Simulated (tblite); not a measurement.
## C3H10BClSi2: geometry relaxation

C3H10BClSi2, computed with GFN2-xTB geometry optimisation, gas phase (tblite 0.8.0).

It belongs to a series of runs on one base structure; here: BH inserted into a Cl-C bond.

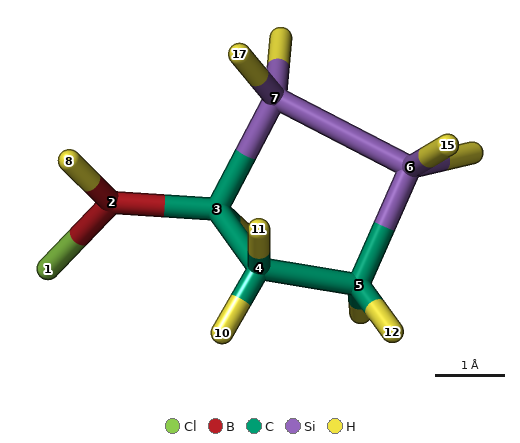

Fig. 1: The starting structure (stick view, seen at a tilt; atoms are numbered from 1 in the order of the input).

**The input**
```
{"job": {"kind": "relax", "xc": "GFN2-xTB", "basis": "xTB"}, "charge": 0, "multiplicity": 1}
Cl     3.069800    -1.743900     1.557600
B      2.350800    -0.403500     0.470700
C      0.803800    -0.282100     0.489800
C      0.117000    -0.817900    -0.746200
C     -1.379400    -0.909300    -0.445000
Si    -1.881000     0.892700    -0.187500
Si     0.206800     1.513900     0.429700
H      3.092400     0.257400    -0.176200
H      0.329400    -0.763300     1.381400
H      0.527900    -1.783400    -1.088100
H      0.251800    -0.076300    -1.558400
H     -1.934100    -1.355800    -1.304900
H     -1.521700    -1.504700     0.480200
H     -2.802100     1.014500     0.931500
H     -2.311300     1.552000    -1.406500
H      0.194200     2.134400     1.760000
H      0.878800     2.287400    -0.597700
```

The first line tells a small driver script what to run in tblite; the rest is the geometry in Å.

Command:
```bash
OMP_NUM_THREADS=1 python <driver script> task.json out
```

**The program's output**
```
step      E/eV     max force
  0    -564.63970    1.903
  1    -564.80538    1.505
  2    -564.95539    0.708
  3    -564.99053    0.554
  4    -565.05393    0.412
  5    -565.07691    0.500
  6    -565.12382    0.450
  7    -565.14657    0.455
  8    -565.17093    0.369
  9    -565.18942    0.343
 10    -565.20605    0.340
 11    -565.21613    0.213
 12    -565.22275    0.191
 13    -565.22773    0.180
 14    -565.23250    0.166
 15    -565.23779    0.188
 16    -565.24371    0.194
 17    -565.25021    0.221
 18    -565.25697    0.248
 19    -565.26332    0.207
 20    -565.26958    0.192
 21    -565.27642    0.231
 22    -565.28356    0.203
 23    -565.29076    0.209
 24    -565.29814    0.209
 25    -565.30602    0.251
 26    -565.31455    0.309
 27    -565.32276    0.240
 28    -565.32893    0.154
 29    -565.33369    0.149
 30    -565.33936    0.230
 31    -565.34710    0.277
 32    -565.35543    0.212
 33    -565.36159    0.151
 34    -565.36436    0.240
 35    -565.36437    0.266
 36    -565.37128    0.166
 37    -565.37425    0.144
 38    -565.38366    0.148
 39    -565.38750    0.162
 40    -565.39157    0.125
 41    -565.39544    0.103
 42    -565.39857    0.121
 43    -565.40123    0.138
 44    -565.40530    0.159
 45    -565.40972    0.171
 46    -565.41382    0.151
 47    -565.41660    0.139
 48    -565.41854    0.124
 49    -565.42005    0.092
 50    -565.42127    0.080
 51    -565.42242    0.076
 52    -565.42380    0.080
 53    -565.42495    0.081
 54    -565.42612    0.090
 55    -565.42705    0.094
 56    -565.42805    0.077
 57    -565.42919    0.102
 58    -565.43044    0.101
 59    -565.43143    0.072
 60    -565.43214    0.079
 61    -565.43275    0.059
 62    -565.43328    0.061
 63    -565.43363    0.043
 64    -565.43382    0.032
 65    -565.43397    0.031
 66    -565.43415    0.040
 67    -565.43435    0.044
 68    -565.43452    0.032
 69    -565.43465    0.030
 70    -565.43477    0.024
 71    -565.43490    0.031
 72    -565.43501    0.026
 73    -565.43509    0.016
 74    -565.43514    0.016
 75    -565.43519    0.016
 76    -565.43523    0.016
 77    -565.43526    0.013
 78    -565.43529    0.013
 79    -565.43533    0.013
 80    -565.43537    0.017
 81    -565.43543    0.020
 82    -565.43550    0.021
 83    -565.43555    0.022
 84    -565.43559    0.020
 85    -565.43565    0.025
 86    -565.43572    0.026
 87    -565.43579    0.021
 88    -565.43583    0.016
 89    -565.43585    0.016
 90    -565.43588    0.018
 91    -565.43594    0.028
 92    -565.43602    0.033
 93    -565.43609    0.022
 94    -565.43612    0.012
 95    -565.43614    0.012
 96    -565.43616    0.018
 97    -565.43620    0.028
 98    -565.43625    0.028
 99    -565.43629    0.017
100    -565.43631    0.013
101    -565.43634    0.012
102    -565.43637    0.019
103    -565.43640    0.018
104    -565.43642    0.013
105    -565.43644    0.012
106    -565.43647    0.015
107    -565.43651    0.023
108    -565.43657    0.023
109    -565.43662    0.013
110    -565.43664    0.010
111    -565.43666    0.011
112    -565.43669    0.019
113    -565.43674    0.020
114    -565.43678    0.015
115    -565.43682    0.013
116    -565.43684    0.012
117    -565.43685    0.013
118    -565.43686    0.009
```

**Trajectory as extended XYZ (Å, eV, eV/Å), 6 of the 119 frames kept, from step=0 to step=118**
```
17
Properties=species:S:1:pos:R:3:forces:R:3 step=0 energy=-564.63970
Cl    3.0698   -1.7439    1.5576   -0.5210   1.4730  -1.0860
B     2.3508   -0.4035    0.4707    0.6320  -1.2840   1.0370
C     0.8038   -0.2821    0.4898    0.5370  -0.0760   0.8160
C     0.1170   -0.8179   -0.7462   -0.3510  -0.4380  -0.8890
C    -1.3794   -0.9093   -0.4450   -0.3160  -0.5110  -0.5270
Si   -1.8810    0.8927   -0.1875   -0.4600   0.3180   0.3210
Si    0.2068    1.5139    0.4297   -0.1410   0.8760   0.7840
H     3.0924    0.2574   -0.1762   -0.2230  -0.4190   0.2330
H     0.3294   -0.7633    1.3814    0.5600   0.1170  -0.5280
H     0.5279   -1.7834   -1.0881   -0.1290   0.2390   0.1820
H     0.2518   -0.0763   -1.5584    0.1410  -0.6180  -0.0640
H    -1.9341   -1.3558   -1.3049    0.4270  -0.0190   0.7750
H    -1.5217   -1.5047    0.4802   -0.1350   0.0980  -0.7490
H    -2.8021    1.0145    0.9315   -0.3990   0.0220  -0.0480
H    -2.3113    1.5520   -1.4065   -0.3430  -0.0370  -0.2010
H     0.1942    2.1344    1.7600    0.3540   0.0890  -0.0680
H     0.8788    2.2874   -0.5977    0.3670   0.1680   0.0110
17
Properties=species:S:1:pos:R:3:forces:R:3 step=24 energy=-565.29814
Cl    3.1858   -1.3479    1.6058    0.0590   0.1240  -0.0220
B     2.3789   -0.4111    0.4279    0.0480   0.0140   0.0010
C     0.8322   -0.2559    0.4988   -0.0790  -0.1040  -0.1630
C     0.1137   -0.8977   -0.7079   -0.0830  -0.1030  -0.0930
C    -1.4078   -0.8432   -0.5474   -0.0260   0.0940   0.0400
Si   -1.9338    0.9533   -0.1479    0.0640   0.0610   0.0360
Si    0.2119    1.5717    0.5546   -0.1340   0.0050  -0.0010
H     3.0217    0.0766   -0.4267    0.0120  -0.0660  -0.0080
H     0.4500   -0.7567    1.3952   -0.0770   0.0140   0.0230
H     0.4241   -1.9387   -0.8141    0.0450  -0.1370   0.0770
H     0.4186   -0.4043   -1.6339   -0.0290   0.1360   0.0060
H    -1.9088   -1.2165   -1.4422    0.1360  -0.0560   0.0300
H    -1.6974   -1.5034    0.2737    0.0150  -0.0070  -0.0600
H    -3.0556    0.9073    0.8055    0.0840   0.0700  -0.0040
H    -2.4786    1.5729   -1.3683    0.0630   0.0320   0.0550
H     0.4744    2.0798    1.9097   -0.0350   0.0480  -0.0650
H     0.9638    2.4257   -0.3927   -0.0640  -0.1270   0.1470
17
Properties=species:S:1:pos:R:3:forces:R:3 step=47 energy=-565.41660
Cl    3.3631   -0.4653    1.7324   -0.0290   0.0110  -0.0170
B     2.3570   -0.3777    0.3495    0.0450   0.0940   0.0920
C     0.8176   -0.4016    0.4944   -0.0120   0.0850   0.0220
C     0.0642   -0.9990   -0.7008    0.0070   0.0040   0.0120
C    -1.4560   -0.8357   -0.6099   -0.0340   0.0170   0.0090
Si   -1.8847    0.9682   -0.1420    0.0130   0.0770  -0.0070
Si    0.2366    1.4567    0.6487    0.0180   0.0250   0.0320
H     2.8866   -0.2137   -0.6878   -0.0180  -0.0530   0.0100
H     0.4795   -0.8854    1.4161   -0.0040  -0.0320  -0.0240
H     0.3122   -2.0616   -0.7754   -0.0140  -0.0210  -0.0500
H     0.4352   -0.5154   -1.6086   -0.0650  -0.0380  -0.0510
H    -1.9109   -1.1224   -1.5567    0.0120  -0.0540  -0.0430
H    -1.8548   -1.5227    0.1373    0.0460  -0.0210   0.0520
H    -3.0031    1.0123    0.8086    0.0140  -0.0160   0.0040
H    -2.3355    1.7053   -1.3287    0.0100   0.0130  -0.0180
H     0.4061    1.9610    2.0188    0.0450  -0.0840  -0.0540
H     1.0800    2.3089   -0.2058   -0.0340  -0.0090   0.0290
17
Properties=species:S:1:pos:R:3:forces:R:3 step=71 energy=-565.43490
Cl    3.2964   -0.2995    1.7864    0.0020  -0.0010  -0.0050
B     2.3538   -0.3617    0.3582   -0.0010  -0.0020  -0.0010
C     0.8142   -0.4127    0.4549   -0.0020  -0.0060   0.0020
C     0.0532   -0.9964   -0.7411   -0.0060   0.0100   0.0060
C    -1.4635   -0.8436   -0.5891   -0.0120   0.0240   0.0100
Si   -1.8715    0.9776   -0.1565   -0.0280   0.0000  -0.0140
Si    0.2437    1.4418    0.6596    0.0090  -0.0100   0.0180
H     2.9209   -0.2861   -0.6674    0.0150  -0.0050  -0.0120
H     0.4660   -0.9089    1.3664    0.0000  -0.0090   0.0000
H     0.3025   -2.0565   -0.8509    0.0080   0.0030   0.0140
H     0.3846   -0.4967   -1.6557   -0.0130   0.0040  -0.0040
H    -1.9612   -1.1827   -1.4976    0.0090  -0.0040   0.0060
H    -1.8069   -1.4980    0.2147    0.0080  -0.0110  -0.0050
H    -2.9954    1.0431    0.7862    0.0030  -0.0010  -0.0110
H    -2.2893    1.7088   -1.3599    0.0100  -0.0030   0.0020
H     0.4698    1.8551    2.0476   -0.0100  -0.0010   0.0030
H     1.0757    2.3286   -0.1655    0.0070   0.0120  -0.0100
17
Properties=species:S:1:pos:R:3:forces:R:3 step=94 energy=-565.43612
Cl    3.3184   -0.2790    1.7555   -0.0020  -0.0020   0.0040
B     2.3590   -0.3662    0.3404    0.0010   0.0000   0.0010
C     0.8189   -0.4092    0.4555    0.0010   0.0010  -0.0020
C     0.0504   -0.9915   -0.7365    0.0010   0.0000  -0.0020
C    -1.4653   -0.8432   -0.5756    0.0020  -0.0020   0.0010
Si   -1.8728    0.9817   -0.1661    0.0040   0.0020  -0.0010
Si    0.2352    1.4392    0.6784    0.0020  -0.0060  -0.0010
H     2.9191   -0.3231   -0.6916   -0.0070   0.0080  -0.0050
H     0.4819   -0.9132    1.3673    0.0020   0.0010  -0.0010
H     0.3020   -2.0507   -0.8496    0.0100   0.0040   0.0040
H     0.3735   -0.4875   -1.6517   -0.0050  -0.0060  -0.0090
H    -1.9660   -1.1963   -1.4770    0.0000  -0.0020   0.0040
H    -1.7979   -1.4917    0.2375   -0.0090   0.0030   0.0000
H    -3.0223    1.0586    0.7430    0.0030   0.0050   0.0010
H    -2.2498    1.7063   -1.3866   -0.0010  -0.0010  -0.0040
H     0.4394    1.8343    2.0749   -0.0010   0.0010   0.0040
H     1.0695    2.3434   -0.1277   -0.0010  -0.0050   0.0060
17
Properties=species:S:1:pos:R:3:forces:R:3 step=118 energy=-565.43686
Cl    3.3365   -0.2850    1.7255    0.0000   0.0000   0.0010
B     2.3596   -0.3516    0.3215   -0.0010   0.0000  -0.0020
C     0.8218   -0.4134    0.4543    0.0000   0.0020   0.0010
C     0.0453   -0.9998   -0.7305    0.0000   0.0010   0.0000
C    -1.4693   -0.8463   -0.5642   -0.0020   0.0030   0.0000
Si   -1.8653    0.9879   -0.1855    0.0010   0.0000  -0.0030
Si    0.2309    1.4309    0.6941    0.0010   0.0000   0.0090
H     2.9037   -0.2767   -0.7174   -0.0010   0.0020  -0.0020
H     0.5006   -0.9247    1.3675   -0.0020   0.0010   0.0000
H     0.2960   -2.0598   -0.8367   -0.0010  -0.0040   0.0000
H     0.3636   -0.5036   -1.6515    0.0020   0.0000  -0.0020
H    -1.9749   -1.2141   -1.4569   -0.0020   0.0010   0.0010
H    -1.8019   -1.4779    0.2621    0.0030  -0.0010   0.0000
H    -3.0265    1.0968    0.7049    0.0000  -0.0030  -0.0020
H    -2.2142    1.6958   -1.4243    0.0020   0.0010   0.0010
H     0.4091    1.7993    2.1020    0.0000   0.0000  -0.0010
H     1.0780    2.3542   -0.0748    0.0000  -0.0020  -0.0040
```

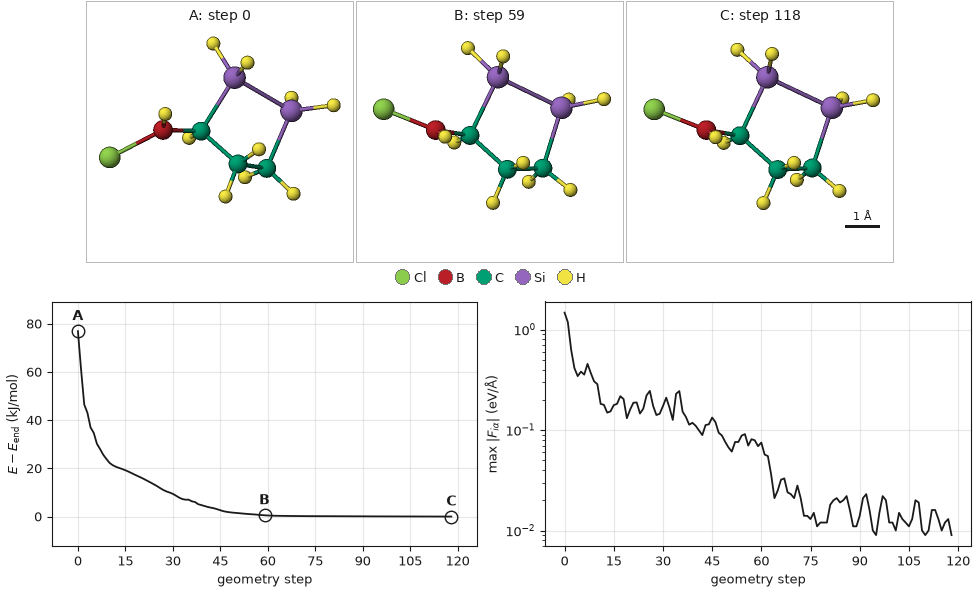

Fig. 2: Frames of the relaxation (ball-and-stick view, seen at a tilt) above the curves, on which the letters mark them (steps are counted from 0).

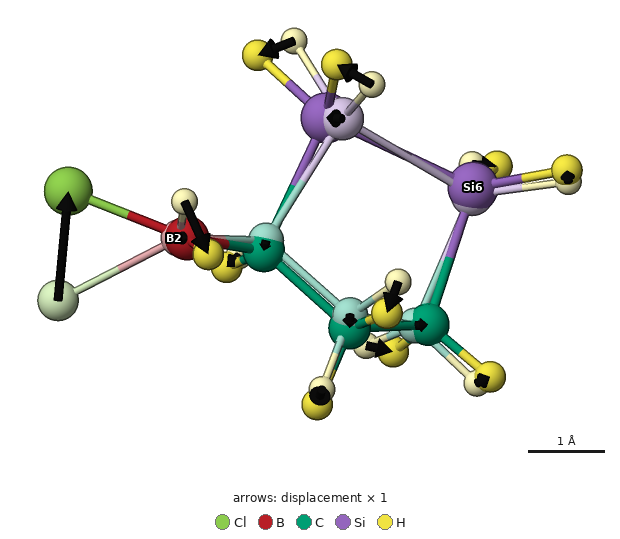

Fig. 3: Start (faint) and end (solid) with the displacements as black arrows, at true length (ball-and-stick view, seen at a tilt). The two geometries are laid on each other by the best rigid fit. Over 118 geometry steps the energy falls by 76.9 kJ/mol. Largest force component: 1.5 eV/Å at the start, 0.009 eV/Å at the end. Cl1 moves most after the best rigid fit: 1.48 Å. Largest moves by element: Cl 1.48 Å, H 0.78 Å, Si 0.29 Å, C 0.19 Å, B 0.16 Å. Distances before and after: Cl1–B2 1.869 → 1.712 Å, C3–Si7 1.894 → 1.951 Å, Si6–Si7 2.264 → 2.316 Å, C5–Si6 1.888 → 1.914 Å. Among the angles that change: Si6–Si7–H16 110.8° → 121.5°, H16–Si7–H17 114.9° → 105.9°, H14–Si6–H15 114.9° → 106.7°. (Atoms are counted from 1 in the order of the input.)

**Summary**

| quantity | value |
| --- | --- |
| outcome | converged |
| total energy | −565.4369 eV |
| hardware | 1 CPU thread, shared host |
| wall time | 0.85 s |
| peak memory | 0.18 GiB |

Hardware used: one thread of Arm Neoverse V2. The machine was shared with other jobs.
